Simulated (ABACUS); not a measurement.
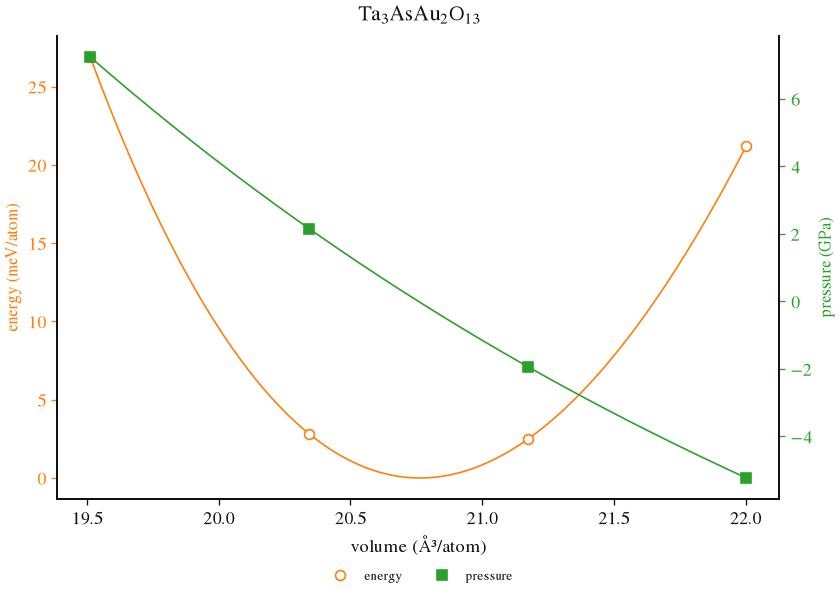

The figure shows the energy and pressure against volume for Ta₃AsAu₂O₁₃, space group R3m (No. 160) (cell built by us, not taken from a database).

Starting cell:
```
Ta As Au O
1.0
     5.24237    3.02668    4.14273
    -5.24237    3.02668    4.14273
     0.00000   -6.05337    4.14273
Ta As Au O
3 1 2 13
Direct
  0.23108 0.57229 0.23108
  0.23108 0.23108 0.57229
  0.57229 0.23108 0.23108
  0.55878 0.55878 0.55878
  0.96559 0.96559 0.96559
  0.75105 0.75105 0.75105
  0.40884 0.66762 0.40884
  0.40884 0.40884 0.66762
  0.66762 0.40884 0.40884
  0.49726 0.01313 0.36024
  0.36024 0.49726 0.01313
  0.01313 0.36024 0.49726
  0.36024 0.01313 0.49726
  0.01313 0.49726 0.36024
  0.49726 0.36024 0.01313
  0.10963 0.74806 0.10963
  0.10963 0.10963 0.74806
  0.74806 0.10963 0.10963
  0.30840 0.30840 0.30840
```

Calculation (ABACUS 3.10.1): DFT in plane waves or numerical atomic orbitals with pseudopotentials, no spin polarisation; energies at scaled volumes of the given cell, shape and fractions fixed, counted from the fit's minimum, third-order Birch-Murnaghan fit. Level: B86bPBE.

- k mesh: 3×3×3
- occupations: Fermi–Dirac
- smearing width: 0.05 eV
- potentials: PseudoDojo NC SR 0.5 PBE standard
- wave cutoff: 1143 eV
- density cutoff: 4572 eV
- program settings: basis pw

Question: Give the fitted equation-of-state parameters.

Answer: A third-order Birch–Murnaghan fit gives V0 = 20.76 Å³/atom, B0 = 102 GPa and B′ = 4.4.

Question: What does the pressure do across the range?

Answer: It falls from 7.24 GPa at volume 19.51 Å³/atom to −5.23 GPa at 22.00 Å³/atom, and changes sign near 20.78 Å³/atom.

Limits of the calculation: spin-orbit coupling left out, heavy elements; shape and atomic fractions are frozen while scaling, which makes layered, chain and framework solids too stiff.

Time and hardware: 4 of the runs behind this (B86bPBE equation of state; inputs of 19 atoms) took 72 s to 1.8 min of wall time each, on 8 MPI ranks of Intel Xeon 6975P-C (Granite Rapids). The hosts were shared with other jobs, which can slow a run.
